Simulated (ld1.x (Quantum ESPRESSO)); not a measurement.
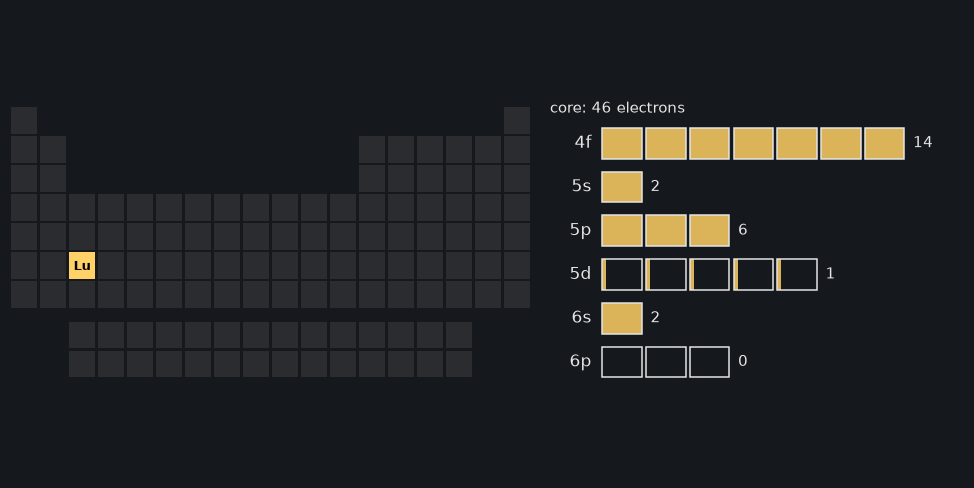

Fig. 1: Left, the place of lutetium in the periodic table; right, the valence shells of the reference configuration: a box for each of the 2l + 1 orbitals, shaded by the share of the shell that is filled, with the electron count at the right.

## Lu: pseudopotential generation

System: lutetium (Lu, Z = 71), core [Kr] 4d10, reference valence 4f14 5s2 5p6 5d1 6s2 6p0, valence charge 25.
Method: TM potential, LDA (PZ), scalar-relativistic, made with ld1.x (Quantum ESPRESSO) 7.5.

## The input
```
 &input
   title='Lu', zed=71., rel=1, dft='PZ', iswitch=3,
   config='[Xe] 4f14 5d1 6s2 6p0',
   nld=4, rlderiv=2.65, eminld=-6.0, emaxld=5.0, deld=0.02
 /
 &inputp
   pseudotype=2, tm=.true., lloc=0,
   nlcc=.false.,
   file_pseudopw='Lu.UPF', file_wfcaegen='ae.wfc', file_wfcncgen='nc.wfc', file_beta='beta', file_chi='chi'
 /
4
5P  2  1   6.00   0.00  1.80  1.80  0.0
5D  3  2   1.00   0.00  2.45  2.45  0.0
4F  4  3  14.00   0.00  0.85  0.85  0.0
5S  1  0   2.00   0.00  1.50  1.50  0.0
 &test
   configts(1)='4f14 5s2 5p6 5d1 6s2 6p0'
 /
```

Run as:
```bash
ld1.x < Lu.in > Lu.out
```

## The program's output
```
     Program LD1 v.7.5
     --------------------------- All-electron run ----------------------------

     Lu
     scalar relativistic calculation

     atomic number is 71.00
     dft =PZ   lsd =0 sic =0 latt =0  beta=0.20 tr2=1.0E-14
     Exchange-correlation= PZ
                           (   1   1   0   0   0   0   0)
     mesh =1271 r(mesh) = 100.71756 a.u. xmin = -7.00 dx = 0.01250
     1 Ry =  13.60569312 eV, c = 137.03599908

     n l     nl                  e(Ry)          e(Ha)          e(eV)
     1 0     1S 1( 2.00)     -4644.4885     -2322.2443    -63191.4853
     2 0     2S 1( 2.00)      -790.6852      -395.3426    -10757.8205
     2 1     2P 1( 6.00)      -695.8508      -347.9254     -9467.5328
     3 0     3S 1( 2.00)      -179.1452       -89.5726     -2437.3948
     3 1     3P 1( 6.00)      -150.6916       -75.3458     -2050.2635
     4 0     4S 1( 2.00)       -35.6144       -17.8072      -484.5583
     4 1     4P 1( 6.00)       -26.2734       -13.1367      -357.4673
     3 2     3D 1(10.00)      -116.4757       -58.2379     -1584.7330
     5 0     5S 1( 2.00)        -4.4972        -2.2486       -61.1876
     5 1     5P 1( 6.00)        -2.3358        -1.1679       -31.7797
     4 2     4D 1(10.00)       -14.0903        -7.0452      -191.7084
     4 3     4F 1(14.00)        -0.7208        -0.3604        -9.8068
     5 2     5D 1( 1.00)        -0.1411        -0.0705        -1.9191
     6 0     6S 1( 2.00)        -0.3534        -0.1767        -4.8077
     6 1     6P 1( 0.00)        -0.1029        -0.0514        -1.3995

     final scf error:  5.0E-15 reached in  33 iterations

     Etot =  -29109.052365 Ry,  -14554.526183 Ha, -396048.833585 eV

     Ekin =   31803.628170 Ry,   15901.814085 Ha,  432710.405079 eV
     Encl =  -71753.383831 Ry,  -35876.691915 Ha, -976254.520934 eV
     Eh   =   11423.360600 Ry,    5711.680300 Ha,  155422.738763 eV
     Exc  =    -582.657305 Ry,    -291.328653 Ha,   -7927.456492 eV

     normalization and overlap integrals

     s(1S/1S) =  1.000000  <r> =   0.0193  <r2> =    0.0005  r(max) =   0.0121
     s(2S/2S) =  1.000000  <r> =   0.0819  <r2> =    0.0079  r(max) =   0.0698
     s(2P/2P) =  1.000000  <r> =   0.0729  <r2> =    0.0065  r(max) =   0.0564
     s(3S/3S) =  1.000000  <r> =   0.2128  <r2> =    0.0518  r(max) =   0.1969
     s(3P/3P) =  1.000000  <r> =   0.2125  <r2> =    0.0523  r(max) =   0.1944
     s(4S/4S) =  1.000000  <r> =   0.4782  <r2> =    0.2583  r(max) =   0.4437
     s(4P/4P) =  1.000000  <r> =   0.5081  <r2> =    0.2939  r(max) =   0.4664
     s(3D/3D) =  1.000000  <r> =   0.1925  <r2> =    0.0435  r(max) =   0.1572
     s(5S/5S) =  1.000000  <r> =   1.1707  <r2> =    1.5449  r(max) =   1.0380
     s(5P/5P) =  1.000000  <r> =   1.3959  <r2> =    2.2236  r(max) =   1.1910
     s(4D/4D) =  1.000000  <r> =   0.5478  <r2> =    0.3485  r(max) =   0.4782
     s(4F/4F) =  1.000000  <r> =   0.7246  <r2> =    0.7014  r(max) =   0.4664
     s(5D/5D) =  1.000000  <r> =   2.8781  <r2> =   10.5858  r(max) =   1.8447
     s(6S/6S) =  1.000000  <r> =   3.6091  <r2> =   14.8717  r(max) =   3.0036
     s(6P/6P) =  1.000000  <r> =   5.2943  <r2> =   32.5320  r(max) =   4.3160

     ------------------------ End of All-electron run ------------------------

     --------------------- Generating NC pseudopotential ---------------------

      Generating local pot.: lloc=0, matching radius rcloc =   1.5000

      Wfc   5P  rcut= 1.799  Using Troullier-Martins method

      Wfc   5D  rcut= 2.429  Using Troullier-Martins method

      Wfc   4F  rcut= 0.850  Using Troullier-Martins method

     ------------------- End of pseudopotential generation -------------------

     --------------------------- All-electron run ----------------------------

     Lu
     scalar relativistic calculation

     atomic number is 71.00
     dft =PZ   lsd =0 sic =0 latt =0  beta=0.20 tr2=1.0E-14
     Exchange-correlation= PZ
                           (   1   1   0   0   0   0   0)
     mesh =1271 r(mesh) = 100.71756 a.u. xmin = -7.00 dx = 0.01250
     1 Ry =  13.60569312 eV, c = 137.03599908

     n l     nl                  e(Ry)          e(Ha)          e(eV)
     1 0     1S 1( 2.00)     -4644.4885     -2322.2443    -63191.4853
     2 0     2S 1( 2.00)      -790.6852      -395.3426    -10757.8205
     2 1     2P 1( 6.00)      -695.8508      -347.9254     -9467.5328
     3 0     3S 1( 2.00)      -179.1452       -89.5726     -2437.3948
     3 1     3P 1( 6.00)      -150.6916       -75.3458     -2050.2635
     4 0     4S 1( 2.00)       -35.6144       -17.8072      -484.5583
     4 1     4P 1( 6.00)       -26.2734       -13.1367      -357.4673
     3 2     3D 1(10.00)      -116.4757       -58.2379     -1584.7330
     5 0     5S 1( 2.00)        -4.4972        -2.2486       -61.1876
     5 1     5P 1( 6.00)        -2.3358        -1.1679       -31.7797
     4 2     4D 1(10.00)       -14.0903        -7.0452      -191.7084
     4 3     4F 1(14.00)        -0.7208        -0.3604        -9.8068
     5 2     5D 1( 1.00)        -0.1411        -0.0705        -1.9191
     6 0     6S 1( 2.00)        -0.3534        -0.1767        -4.8077
     6 1     6P 1( 0.00)        -0.1029        -0.0514        -1.3995

     final scf error:  5.0E-15 reached in  33 iterations

     Etot =  -29109.052365 Ry,  -14554.526183 Ha, -396048.833585 eV

     Ekin =   31803.628170 Ry,   15901.814085 Ha,  432710.405079 eV
     Encl =  -71753.383831 Ry,  -35876.691915 Ha, -976254.520934 eV
     Eh   =   11423.360600 Ry,    5711.680300 Ha,  155422.738763 eV
     Exc  =    -582.657305 Ry,    -291.328653 Ha,   -7927.456492 eV

     normalization and overlap integrals

     s(1S/1S) =  1.000000  <r> =   0.0193  <r2> =    0.0005  r(max) =   0.0121
     s(2S/2S) =  1.000000  <r> =   0.0819  <r2> =    0.0079  r(max) =   0.0698
     s(2P/2P) =  1.000000  <r> =   0.0729  <r2> =    0.0065  r(max) =   0.0564
     s(3S/3S) =  1.000000  <r> =   0.2128  <r2> =    0.0518  r(max) =   0.1969
     s(3P/3P) =  1.000000  <r> =   0.2125  <r2> =    0.0523  r(max) =   0.1944
     s(4S/4S) =  1.000000  <r> =   0.4782  <r2> =    0.2583  r(max) =   0.4437
     s(4P/4P) =  1.000000  <r> =   0.5081  <r2> =    0.2939  r(max) =   0.4664
     s(3D/3D) =  1.000000  <r> =   0.1925  <r2> =    0.0435  r(max) =   0.1572
     s(5S/5S) =  1.000000  <r> =   1.1707  <r2> =    1.5449  r(max) =   1.0380
     s(5P/5P) =  1.000000  <r> =   1.3959  <r2> =    2.2236  r(max) =   1.1910
     s(4D/4D) =  1.000000  <r> =   0.5478  <r2> =    0.3485  r(max) =   0.4782
     s(4F/4F) =  1.000000  <r> =   0.7246  <r2> =    0.7014  r(max) =   0.4664
     s(5D/5D) =  1.000000  <r> =   2.8781  <r2> =   10.5858  r(max) =   1.8447
     s(6S/6S) =  1.000000  <r> =   3.6091  <r2> =   14.8717  r(max) =   3.0036
     s(6P/6P) =  1.000000  <r> =   5.2943  <r2> =   32.5320  r(max) =   4.3160

     ------------------------ End of All-electron run ------------------------

     Computing logarithmic derivative in   2.63423

       Warning: n=4, l=3 expected 0 nodes, found 1
       Setting wfc to zero for this iteration
       (This warning will only be printed once per wavefunction)

 %%%%%%%%%%%%%%%%%%%%%%%%%%%%%%%%%%%%%%%%%%%%%%%%%%%%%%%%%%%%%%%%%%%%%%%%%%%%%%
     Error in routine run_pseudo (1):
     Errors in PS-KS equation
 %%%%%%%%%%%%%%%%%%%%%%%%%%%%%%%%%%%%%%%%%%%%%%%%%%%%%%%%%%%%%%%%%%%%%%%%%%%%%%

     stopping ...
```

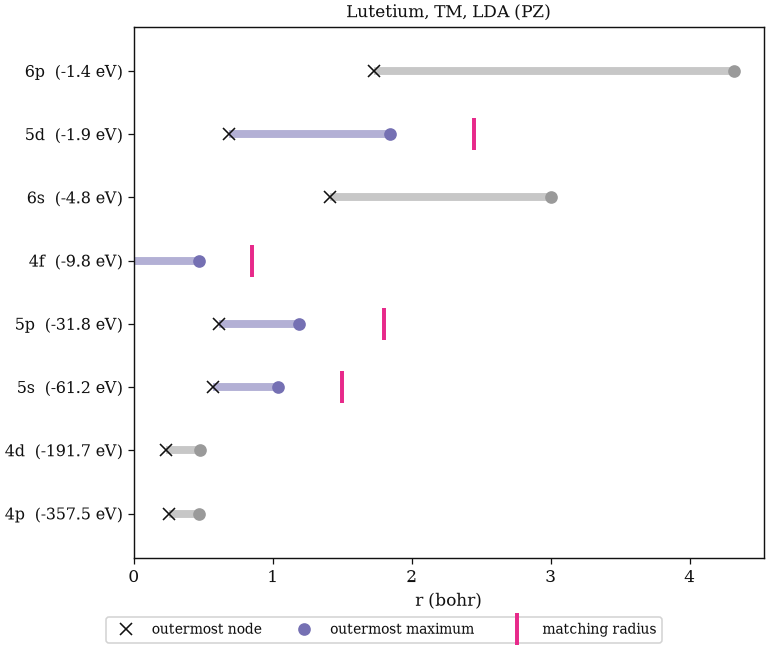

Fig. 2: Outer shells of the all-electron reference atom: each bar runs from the outermost node (or the nucleus) to the outermost maximum of u(r); the tick is the radius chosen for the pseudo-wave. Shells without a tick have no pseudo-wave of their own. Levels, nodes and maxima are from ld1.x, scalar-relativistic.

- Radii against the shells: 5s: 1.50 bohr, outside the maximum; 5p: 1.80 bohr, outside the maximum; 4f: 0.85 bohr, outside the maximum; 5d: 2.45 bohr, outside the maximum.

## Outcome

```tsv
quantity	value
outcome	ended with an error
hardware	1 CPU thread, shared host
wall time	0.85 s
```

## What went wrong

The generator stopped with the message “run_pseudo: Errors in PS-KS equation”. In words: the pseudo-atom solver did not find the valence states with the expected number of nodes, which is the usual sign of a ghost state.
